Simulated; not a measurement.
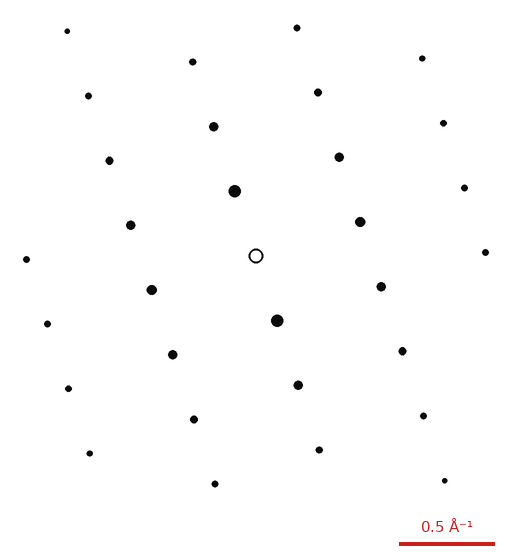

Simulated selected-area electron diffraction pattern (200 kV, kinematic approximation, thin crystal, B = 0.5 Å² for all atoms).

Phase: Lu, space group P6_3/mmc (No. 194), a = 3.457 Å, c = 11.149 Å (hexagonal axes). Structure: coordinates from a relaxation at fixed volume with the program, DFT PBE, spin-orbit coupling, plane waves, PAW; the starting structure was generated, so it need not be a known form of this composition.

**Determine the zone axis from the geometry of the pattern.**

The spots form a rectangular net whose two shortest vectors correspond to d = 2.79 Å and 1.73 Å, 90.0° apart. They index as 0 0 4 and 1 -2 0, so the zone axis is [210] (or an equivalent direction of <210>). The zone [212] gives nearly the same net, so geometry alone does not settle it; this pattern was computed for [210].

**Which reflections of this zone are missing, and why?**

A glide plane extinguishes reflections such as 1 -2 -1, 1 -2 1, 1 -2 -3; a screw axis and a glide plane both extinguish reflections such as 0 0 1, 0 0 3, 0 0 5; reflections such as 0 0 2, 0 0 6, 1 -2 -2 are allowed by the space group alone, but for these atoms absent or too weak to see.

Timing: the PBE fixed-volume relaxation with spin-orbit coupling behind this (4 atoms in its input) took 2 min of wall time on 4 threads (processor not recorded). The program was a development build.
